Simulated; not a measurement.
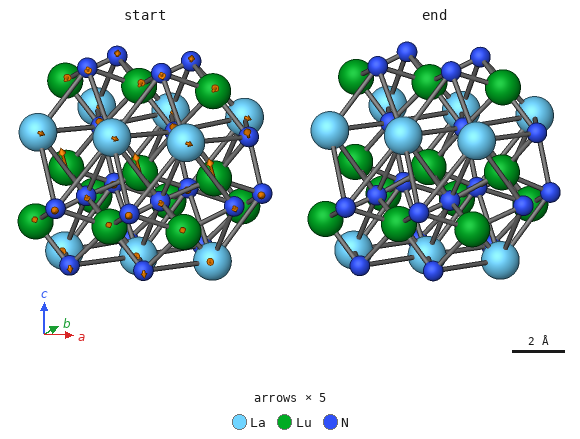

The structure of solid LaLu₂N₃ (a generated structure, set up in P1) (coarse preliminary run) before (left) and after (right) a relaxation, at one scale. The orange arrows give the displacements (the part carried along by the change of the cell is left out), 5 times their true length.

A ball-and-stick model of the atoms within 5.0 Å of the atom that moves most (axes of the cell of the calculation), seen slightly off an axis.

Level of theory: DFT PBE, scalar-relativistic, plane waves, PAW. Set-up: plane-wave cutoff 420 eV; k-point mesh 8 × 4 × 2; occupations gaussian; smearing width 0.2 eV; no spin polarisation; cell and atoms relaxed; force threshold 0.025 eV/Å; at most 60 steps.

### Describe what moved and what it gained.

The run was cut off at its time limit before the relaxation converged, so the last structure is only a point on the way. The atom that moves furthest relative to the cell is a Lu atom (0.20 Å along [0 −1 1]). Largest moves by element: Lu 0.20 Å, N 0.13 Å, La 0.10 Å. The volume changes by −0.5 %, with a 3.101 → 3.078 Å (−0.7 %), b 6.034 → 5.988 Å (−0.8 %), c 10.159 → 10.256 Å (+1.0 %), β 90.1° → 90.0°, γ 88.6° → 88.8°. Some distances before and after: La–Lu 3.297 → 3.530 Å, La–Lu 3.491 → 3.280 Å, La–N 3.245 → 3.090 Å, La–N 3.316 → 3.178 Å. Bond angles that change, for instance: N–Lu–N 141.5° → 130.7°, N–Lu–N 141.8° → 131.0°, La–N–Lu 68.0° → 76.1°. The space group stays P1 (No. 1). The energy falls by 15.9 meV per atom in 1 geometry step. Largest force component: 1.4 eV/Å at the start, 1.1 eV/Å at the end. The pressure goes from 0.14 to 0.60 GPa.

The PBE cell relaxation behind this (12 atoms in its input) was stopped at its time limit after 4.6 min of wall time on one thread of Arm Neoverse V2, with a peak memory of 0.74 GiB. Command: `dft run input.yaml --threads 1 --pin off --max-ram 2560MiB --backend cpu --events-out ev --progress --plain --runs-dir out`. The host was shared, so the time is rough. The program was a development build.
